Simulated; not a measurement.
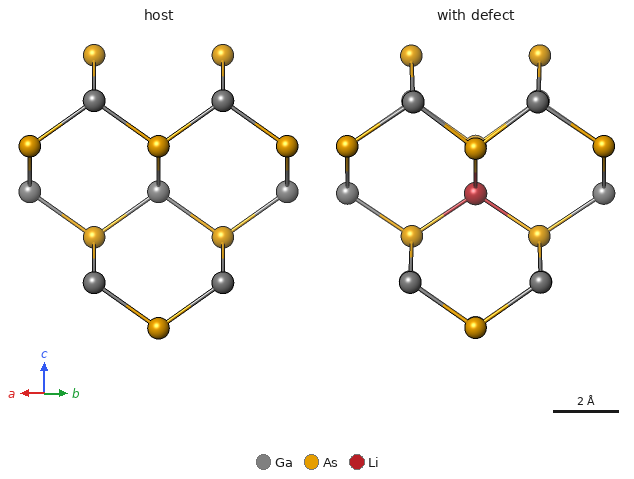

Left: perfect GaAs. Right: the same region with one point defect, after relaxing the atoms in a supercell of 64 sites. The picture is a ball-and-stick view of the atoms within 5.4 Å of one point, in a slice 4.2 Å thick across the line of sight, seen along [110].

Theory: DFT, PBEsol, PAW, plane waves. Settings: plane-wave cutoff 420 eV; k-point mesh 1 × 1 × 1; mesh shifted by (0.25, 0.25, 0.25); no spin polarisation. Fermi-Dirac smearing of 0.01 eV. A uniform background neutralises the charged cell. The axes drawn are those of the host's conventional cell.

**What kind of defect was made?**

A gallium atom is replaced by lithium.

The charge state of the cell is −2.

**What does the relaxation do around it?**

In the host the Ga atom has 4 As at 2.45 Å; the Li atom ends with 4 As at 2.38 to 2.42 Å. Of the host's atoms, an arsenic atom moves furthest from its site, by 0.12 Å. The Li atom itself moves 0.09 Å from where it was put.

Limits of the set-up: the cell is charged, on a uniform background, and energies carry no finite-size correction.

Time and hardware: the PBEsol relaxation behind this (64 atoms in its input) took 4.7 s of wall time on one NVIDIA GB200 GPU, with 8 threads of Arm Neoverse V2. The machine was shared, and the program was a development build.
